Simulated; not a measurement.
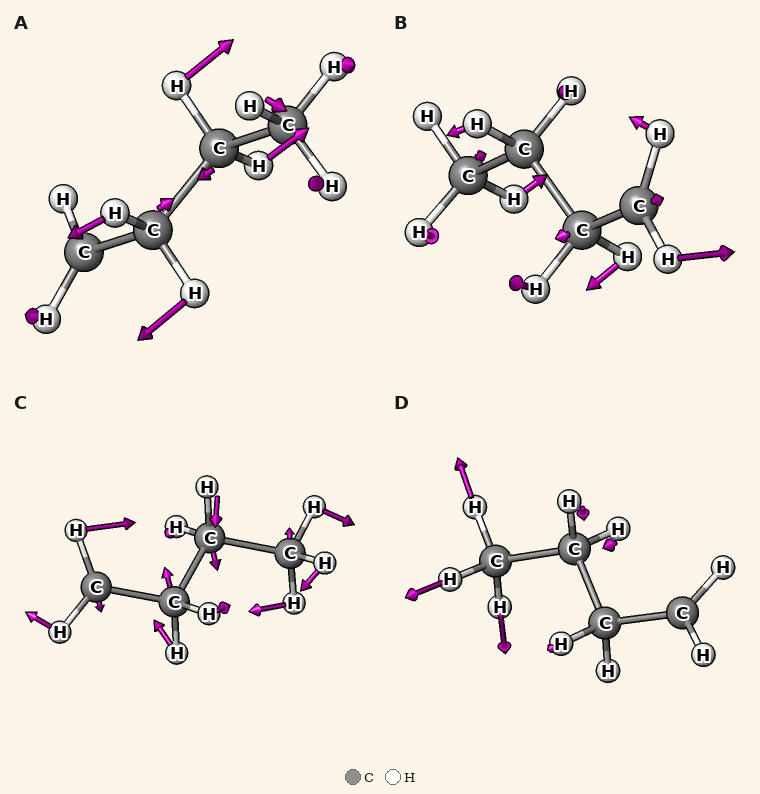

4 normal modes of one molecule or complex, as arrows. Charge 0, doublet. Harmonic vibrations computed with UKS PBE0-D4/def2-TZVP at a stationary point of the same level.

**Match the panels to the wavenumbers 133 cm⁻¹, 1171 cm⁻¹, 1392 cm⁻¹, 3043 cm⁻¹.**

A: 1392 cm⁻¹
B: 133 cm⁻¹, a torsion or out-of-plane motion in which bond lengths and bond angles hardly change
C: 1171 cm⁻¹
D: 3043 cm⁻¹, in-phase stretching of 3 C–H bonds

Cost: a run of the PBE0-D4/def2-TZVP vibrational analysis behind this (13 atoms in its input) took 2.7 min on 4 threads of Arm Neoverse V1. The host was shared, so the time is rough. The program was a development build.
